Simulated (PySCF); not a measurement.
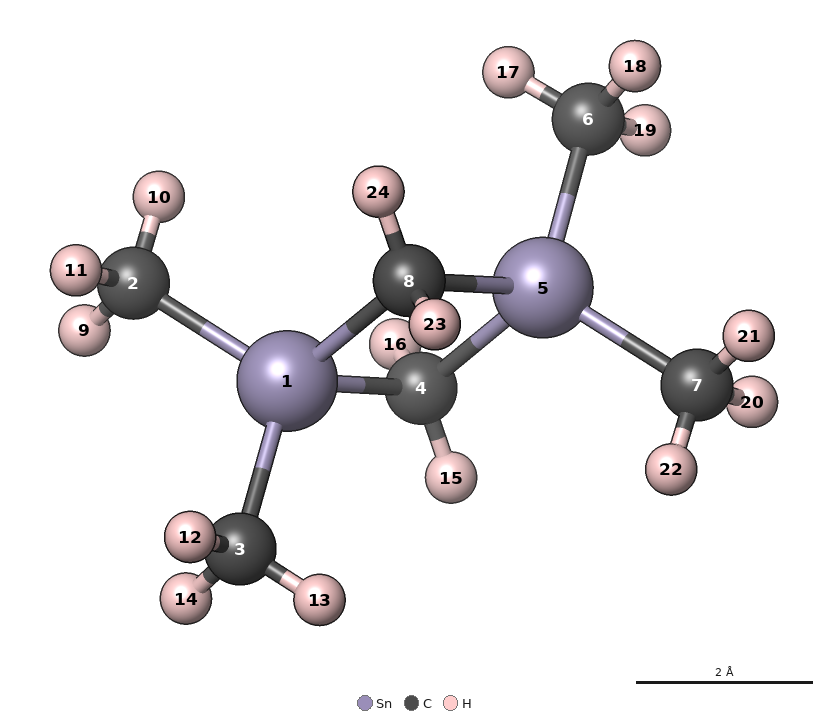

Numbered structure. The geometry was computed by an optimisation with PBE0-D3(BJ)/def2-SVP. No frequency run is at hand to confirm it as a minimum.

What are the angles Sn1–C2–H9, Sn1–C3–H14, Sn1–C4–H15, Sn1–C8–H23, C2–Sn1–C8, C3–Sn1–C4, C4–Sn5–C8, Sn5–C4–H15, Sn5–C6–H17, Sn5–C7–H20, Sn5–C7–H21, C6–Sn5–C8?

```tsv
angle	degrees
Sn1–C2–H9	110.2
Sn1–C3–H14	110.4
Sn1–C4–H15	114.2
Sn1–C8–H23	114.4
C2–Sn1–C8	113.3
C3–Sn1–C4	114.5
C4–Sn5–C8	88.9
Sn5–C4–H15	114.3
Sn5–C6–H17	110.0
Sn5–C7–H20	110.2
Sn5–C7–H21	110.5
C6–Sn5–C8	114.2
```

The PBE0-D3(BJ)/def2-SVP geometry optimisation behind this (24 atoms in its input) took 4.3 min (wall time) on one thread of Arm Neoverse V2, with a peak memory of 1.1 GiB. The host was shared with other jobs.
